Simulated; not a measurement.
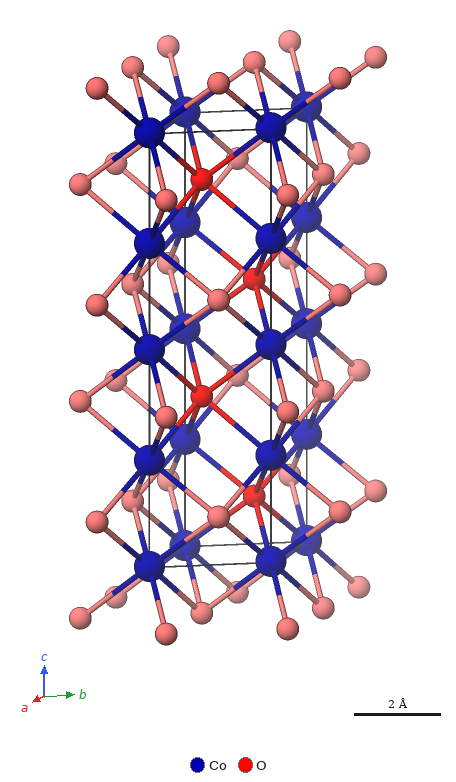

*The structure as given in the input (ball-and-stick view of the cell of the calculation, seen slightly off an axis; neighbours outside the cell are drawn fainter). An atom can appear more than once, as a periodic image.*

Near neighbours in the periodic cell (some may lie outside the picture): Co has 6 O at 2.10 to 2.13 Å; O has 6 Co at 2.10 to 2.13 Å.

## CoO: geometry relaxation (part 1 of 3)

- system: CoO (8 atoms in the cell)
- method: DFT PBE, scalar-relativistic, plane waves, PAW, spin-polarised

The structure was built on a prototype by a generator; it need not be a known phase. It belongs to a series of runs on one base structure; here: volume 9.409 Å³/atom. Figures and captions count atoms from 1; the log counts them from 0 in places.

## Output
```
Engine: dft, aarch64-unknown-linux-gnu
Pseudopotentials: kind: paw
Pseudopotential: Co, paw, valence charge 17, recommended cutoff 420 eV (normal), Co.paw
Pseudopotential: O, paw, valence charge 6, recommended cutoff 420 eV (normal), O.paw
Functional definition: PBE
  parameter kappa = 0.804
  parameter beta = 0.06672455060314922
  exchange = pbe_x(kappa = kappa, mu = beta*pi^2/3)
  correlation = pbe_c(beta = beta)
Crystal: 8 atoms, lattice volume = 75.276 Å³
Basis set: ecut = 420 eV, 1463 PW (Γ), exchange–correlation on 40×40×144 points (8 copies of the dense FFT grid, shifted against one another)
Bands: 62, of which v1, the nominal top of the filled ones, is band 46 counted from 1 (45 counted from 0)
Symmetry: 12 space group operations
Space group: P-6m2 (ITA 187), of the structure as read, at distance tolerance 4.2e-5 Å
Magnetic group: BNS 187.214 (UNI 1444), of the structure as read, at distance tolerance 4.2e-5 Å
k-points: 57 of 576 (time reversal used)
Non-local potential: Co, projectors of the file, l = 0: 3, l = 1: 2, l = 2: 3, l = 3: 1
Non-local potential: O, projectors of the file, l = 0: 2, l = 1: 2, l = 2: 1
PAW form: soft (Blöchl's): semilocal exchange-correlation on the pseudo side does not see the compensation charge
PAW one-centre angular grid: Co, 590 points (default); XC on 64 Gauss nodes
PAW one-centre angular grid: O, 110 points (default); XC on 64 Gauss nodes
Initial density: superposition of atomic densities (chi_scale 0.1, normalization cell, long waves kept (reshape's long-wave potential 0.02 eV rms))
Starting moments: Σ|m| = 10.48 μB on 4 of 8 sites
Starting magnetic order: antiferromagnet; a translation exchanges its spin sublattices: spin-degenerate at every k-point
Initial wavefunctions: pseudopotential atomic-orbital guess
Functional: x = pbe(κ = 0.804, μ = 0.2195149727645171), c = pbe(β = 0.06672455060314922)
WARN: the translation (0, 0, 0.5) carries every atom to within crystal.symmetry.tolerance of an atom of its element with the starting moment reversed, but both spin channels are solved: site 3 translated lies 3.31e-6 (fractional; 3.40e-5 Å) from site 7 (counted from 0 in this solve's list of atoms, which can differ from the deck's where the deck declares a space group, asks for a supercell or sets defects), and one channel is solved only where every such distance is under 5.68e-14 (fractional). A two-channel solve makes about twice the Hamiltonian applications of a one-channel solve. Where the deck types every atom, coordinates typed digit for digit as the partner's plus the translation, between 0 and 1 (0.2553 and 0.7553), lie under that distance; relaxed ones, or ones converted from Cartesian, may not. crystal.symmetry.spin_inversion_symmetry: false solves both channels without this notice (see the input reference for what else it changes)
SCF iter   1: F=—  HF=-22765.586450 eV  |F-HF|=—  |Δ(HF+E_count)|=         —  Δρ=9.62e-2 (↑9.62e-2 ↓9.62e-2)  dr2=1.88e1  dr2_m=5.58e-1  M=0.000 μB ∫|m|=10.056 μB  β_m=0.30  ethr=3.10e-3  ⟨swp⟩=5.2  Hψ=23632  notcnv=0  defer=73
Mixer restart at iter 1: flushing history
preconditioner: auto → Kerker (q_TF=auto, 2.821 Å⁻¹)  [metal: Δε(μ)=0.002 eV  Ē_g=11.406 eV  σ=0.050 eV  W_gap=0.02  n_scr=38 (ndim 8)  ℏωp=33.2 eV  f_vac=0.000  D(μ)=13.87/eV (n_scr^D=252)]
spin=Collinear: Kerker preconditioning applied to the charge; magnetization (m = ρ↑ − ρ↓) channel mixes plain (no charge-response kernel on spin).
SCF iter   2: F=—  HF=-22767.513340 eV  |F-HF|=—  |Δ(HF+E_count)|=    1.93e0  Δρ=4.43e-2 (↑4.43e-2 ↓4.43e-2)  dr2=3.16e0  dr2_m=4.53e-1  M=0.000 μB ∫|m|=10.445 μB  β_m=0.39  ethr=3.10e-3  ⟨swp⟩=3.5  Hψ=14403  notcnv=0  defer=1048
SCF iter   3: F=—  HF=-22768.839006 eV  |F-HF|=—  |Δ(HF+E_count)|=    1.33e0  Δρ=2.31e-2 (↑2.31e-2 ↓2.31e-2)  dr2=6.51e-1  dr2_m=1.54e-1  M=0.000 μB ∫|m|=10.580 μB  β_m=0.61  ethr=3.10e-3  ⟨swp⟩=2.1  Hψ=9133  notcnv=0  defer=1016
SCF iter   4: F=—  HF=-22769.115120 eV  |F-HF|=—  |Δ(HF+E_count)|=   2.76e-1  Δρ=8.11e-3 (↑8.09e-3 ↓8.11e-3)  dr2=7.60e-2  dr2_m=3.46e-3  M=0.000 μB ∫|m|=10.729 μB  β_m=0.80  ethr=7.08e-4  ⟨swp⟩=2.6  Hψ=10869  notcnv=0  defer=1016
SCF iter   5: F=—  HF=-22769.148829 eV  |F-HF|=—  |Δ(HF+E_count)|=         —  Δρ=3.35e-3 (↑3.35e-3 ↓3.26e-3)  dr2=1.62e-2  dr2_m=1.66e-3  M=-0.001 μB ∫|m|=10.783 μB  β_m=0.80  ethr=8.26e-5  ⟨swp⟩=2.1  Hψ=13279  notcnv=0  defer=1028
SCF iter   6: F=—  HF=-22769.149784 eV  |F-HF|=—  |Δ(HF+E_count)|=   9.56e-4  Δρ=8.34e-4 (↑7.31e-4 ↓8.34e-4)  dr2=1.31e-3  dr2_m=1.53e-4  M=0.001 μB ∫|m|=10.782 μB  β_m=0.90  ethr=1.77e-5  ⟨swp⟩=2.0  Hψ=10637  notcnv=0  defer=1028
SCF iter   7: F=—  HF=-22769.150345 eV  |F-HF|=—  |Δ(HF+E_count)|=   5.60e-4  Δρ=4.09e-4 (↑3.51e-4 ↓4.09e-4)  dr2=3.74e-4  dr2_m=7.21e-6  M=-0.003 μB ∫|m|=10.781 μB  β_m=0.95  ethr=1.42e-6  ⟨swp⟩=2.0  Hψ=10294  notcnv=0  defer=1028
SCF iter   8: F=—  HF=-22769.150504 eV  |F-HF|=—  |Δ(HF+E_count)|=   1.59e-4  Δρ=6.80e-4 (↑6.80e-4 ↓4.81e-4)  dr2=6.89e-4  dr2_m=3.34e-5  M=0.007 μB ∫|m|=10.780 μB  β_m=0.74  ethr=4.06e-7  ⟨swp⟩=2.0  Hψ=11735  notcnv=0  defer=1028
SCF iter   9: F=—  HF=-22769.150451 eV  |F-HF|=—  |Δ(HF+E_count)|=   5.35e-5  Δρ=1.91e-4 (↑9.66e-5 ↓1.91e-4)  dr2=5.84e-5  dr2_m=2.81e-6  M=-0.001 μB ∫|m|=10.780 μB  β_m=0.73  ethr=4.06e-7  ⟨swp⟩=2.0  Hψ=11178  notcnv=0  defer=1028
SCF iter  10: F=—  HF=-22769.150527 eV  |F-HF|=—  |Δ(HF+E_count)|=   7.68e-5  Δρ=5.01e-5 (↑4.09e-5 ↓5.01e-5)  dr2=7.00e-6  dr2_m=3.73e-7  M=-0.000 μB ∫|m|=10.781 μB  β_m=0.85  ethr=6.35e-8  ⟨swp⟩=2.3  Hψ=9359  notcnv=0  defer=1028
SCF iter  11: F=—  HF=-22769.150527 eV  |F-HF|=—  |Δ(HF+E_count)|=   3.30e-8  Δρ=2.60e-5 (↑2.60e-5 ↓1.77e-5)  dr2=1.73e-6  dr2_m=3.98e-8  M=-0.000 μB ∫|m|=10.780 μB  β_m=0.92  ethr=7.60e-9  ⟨swp⟩=2.6  Hψ=10163  notcnv=0  defer=1028
SCF iter  12: F=—  HF=-22769.150527 eV  |F-HF|=—  |Δ(HF+E_count)|=   4.29e-9  Δρ=2.49e-5 (↑1.51e-5 ↓2.49e-5)  dr2=1.28e-6  dr2_m=7.57e-8  M=0.000 μB ∫|m|=10.781 μB  β_m=0.96  ethr=1.88e-9  ⟨swp⟩=2.1  Hψ=9145  notcnv=0  defer=1028
SCF iter  13: F=—  HF=-22769.150527 eV  |F-HF|=—  |Δ(HF+E_count)|=         —  Δρ=6.56e-6 (↑3.69e-6 ↓6.56e-6)  dr2=1.69e-7  dr2_m=2.76e-9  M=0.000 μB ∫|m|=10.781 μB  β_m=0.96  ethr=1.39e-9  ⟨swp⟩=1.0  Hψ=7074  notcnv=0  defer=1028
Mixer restart at iter 13: flushing history
SCF iter  14: F=—  HF=-22769.150527 eV  |F-HF|=—  |Δ(HF+E_count)|=   5.86e-9  Δρ=1.62e-5 (↑1.62e-5 ↓1.57e-5)  dr2=4.56e-7  dr2_m=4.31e-8  M=-0.000 μB ∫|m|=10.781 μB  β_m=0.69  ethr=1.83e-10  ⟨swp⟩=2.0  Hψ=11436  notcnv=0  defer=1028  recentre
SCF iter  15: F=—  HF=-22769.150527 eV  |F-HF|=—  |Δ(HF+E_count)|=   1.28e-8  Δρ=3.09e-6 (↑3.09e-6 ↓2.49e-6)  dr2=1.95e-8  dr2_m=3.19e-9  M=0.000 μB ∫|m|=10.781 μB  β_m=0.85  ethr=1.83e-10  ⟨swp⟩=2.4  Hψ=11161  notcnv=0  defer=1028
SCF iter  16: F=—  HF=-22769.150527 eV  |F-HF|=—  |Δ(HF+E_count)|=   4.50e-9  Δρ=9.07e-6 (↑8.13e-6 ↓9.07e-6)  dr2=2.87e-7  dr2_m=1.95e-8  M=-0.000 μB ∫|m|=10.781 μB  β_m=0.81  ethr=2.12e-11  ⟨swp⟩=2.0  Hψ=9982  notcnv=0  defer=1028
SCF iter  17: F=-22769.150527 eV  HF=-22769.150527 eV  |F-HF|=7.83e-8  |Δ(HF+E_count)|=   2.35e-9  Δρ=5.95e-6 (↑5.95e-6 ↓5.45e-6)  dr2=8.61e-8  dr2_m=1.07e-8  M=0.000 μB ∫|m|=10.781 μB  ethr=2.12e-11  ⟨swp⟩=7.9  Hψ=25403  notcnv=0
SCF 1 converged in 17 iterations: F = -22769.150527 eV  dr2 = 8.61e-8
  greatest PAW one-centre occupation: 1.003 electrons in one spin orbital (limit 2), on the Co atom at site 4 (counted from 0), in its partial waves of l = 1
relax step   1: F+E_penalty+E_count = -22769.15052724 eV  Δ(F+E_penalty+E_count) = +0.000e0 eV  max|allowed force component| = 1.117e-2 eV/Å  Δτ_max = 0.0000 Å  P = +0.511 GPa  Ω = 75.276 Å³  fix = [volume]  reactions: volume +0.511 GPa  (17 SCF iters, dr2 threshold 1.00e-7 eV, accepted)
Initial density: handed on by an earlier stage of this run
Starting moments: Σ|m| = 10.48 μB on 4 of 8 sites; this step starts from the density that it was given
Initial wavefunctions: those handed on with the density
the translation (0, 0, 0.5) carries every atom to within crystal.symmetry.tolerance of an atom of its element with the starting moment reversed, but both spin channels are solved: site 7 translated lies 2.87e-6 (fractional; 2.94e-5 Å) from site 3 (counted from 0 in this solve's list of atoms, which can differ from the deck's where the deck declares a space group, asks for a supercell or sets defects), and one channel is solved only where every such distance is under 5.68e-14 (fractional). A two-channel solve makes about twice the Hamiltonian applications of a one-channel solve. Where the deck types every atom, coordinates typed digit for digit as the partner's plus the translation, between 0 and 1 (0.2553 and 0.7553), lie under that distance; relaxed ones, or ones converted from Cartesian, may not. crystal.symmetry.spin_inversion_symmetry: false solves both channels without this notice (see the input reference for what else it changes)
iter 1 solved again at ethr=1.67e-8 eV; its pass at ethr=3.10e-3 eV (dr2=1.54e-5 eV) is discarded
SCF iter   1: F=—  HF=-22769.150742 eV  |F-HF|=—  |Δ(HF+E_count)|=         —  Δρ=1.51e-4 (↑1.51e-4 ↓1.51e-4)  dr2=2.44e-5  dr2_m=5.53e-6  M=0.000 μB ∫|m|=10.781 μB  β_m=0.65  ethr=1.67e-8  ⟨swp⟩=3.0  Hψ=29790  notcnv=0
preconditioner: auto → none  [metal: Δε(μ)=0.008 eV  Ē_g=11.761 eV  σ=0.050 eV  W_gap=0.09  n_scr=6 (ndim 8)  ℏωp=33.2 eV  f_vac=0.000  D(μ)=9.21/eV (n_scr^D=134)]
SCF iter   2: F=—  HF=-22769.150746 eV  |F-HF|=—  |Δ(HF+E_count)|=   3.46e-6  Δρ=5.02e-5 (↑5.02e-5 ↓4.94e-5)  dr2=1.70e-6  dr2_m=9.19e-7  M=-0.000 μB ∫|m|=10.781 μB  β_m=0.55  ethr=1.67e-8  ⟨swp⟩=2.0  Hψ=10404  notcnv=0
SCF iter   3: F=—  HF=-22769.150747 eV  |F-HF|=—  |Δ(HF+E_count)|=   1.50e-6  Δρ=2.52e-5 (↑1.80e-5 ↓2.52e-5)  dr2=7.16e-7  dr2_m=1.97e-7  M=0.000 μB ∫|m|=10.782 μB  β_m=0.55  ethr=1.85e-9  ⟨swp⟩=2.0  Hψ=10467  notcnv=0
SCF iter   4: F=—  HF=-22769.150748 eV  |F-HF|=—  |Δ(HF+E_count)|=   4.48e-7  Δρ=2.04e-5 (↑2.04e-5 ↓1.58e-5)  dr2=1.84e-6  dr2_m=9.24e-8  M=-0.000 μB ∫|m|=10.782 μB  β_m=0.43  ethr=7.79e-10  ⟨swp⟩=2.0  Hψ=10283  notcnv=0
SCF iter   5: F=—  HF=-22769.150748 eV  |F-HF|=—  |Δ(HF+E_count)|=   7.96e-8  Δρ=9.40e-6 (↑9.40e-6 ↓9.23e-6)  dr2=6.76e-8  dr2_m=4.42e-8  M=0.000 μB ∫|m|=10.782 μB  β_m=0.47  ethr=7.79e-10  ⟨swp⟩=2.1  Hψ=8679  notcnv=0
SCF iter   6: F=—  HF=-22769.150748 eV  |F-HF|=—  |Δ(HF+E_count)|=   5.20e-8  Δρ=8.70e-6 (↑8.70e-6 ↓7.27e-6)  dr2=9.04e-8  dr2_m=2.68e-8  M=0.000 μB ∫|m|=10.782 μB  β_m=0.42  ethr=7.34e-11  ⟨swp⟩=2.0  Hψ=10492  notcnv=0
SCF iter   7: F=-22769.150748 eV  HF=-22769.150748 eV  |F-HF|=7.24e-9  |Δ(HF+E_count)|=   3.04e-8  Δρ=4.48e-6 (↑4.48e-6 ↓3.11e-6)  dr2=1.23e-8  dr2_m=7.76e-9  M=0.000 μB ∫|m|=10.782 μB  ethr=7.34e-11  ⟨swp⟩=1.4  Hψ=18131  notcnv=0
SCF 2 converged in 7 iterations: F = -22769.150748 eV  dr2 = 1.23e-8
  greatest PAW one-centre occupation: 1.003 electrons in one spin orbital (limit 2), on the Co atom at site 5 (counted from 0), in its partial waves of l = 1
relax step   2: F+E_penalty+E_count = -22769.15074786 eV  Δ(F+E_penalty+E_count) = -2.206e-4 eV  max|allowed force component| = 1.237e-2 eV/Å  Δτ_max = 0.0001 Å  P = +0.463 GPa  Ω = 75.276 Å³  energy of the carried Pulay correction = +1.181e-16 eV  fix = [volume]  reactions: volume +0.463 GPa  (7 SCF iters, dr2 threshold 3.57e-7 eV, accepted)
iter 1 solved again at ethr=2.65e-5 eV; its pass at ethr=3.10e-3 eV (dr2=2.44e-2 eV) is discarded
```

Time and hardware: the PBE fixed-volume relaxation behind this (8 atoms in its input) took 4 min (wall time) on 2 threads of Arm Neoverse V2, with a peak memory of 0.66 GiB. Command: `dft run input.yaml --threads 2 --pin off --max-ram 2662MiB --backend cpu --events-out ev --progress --plain --runs-dir out`. The host was shared, and the program was a development build.
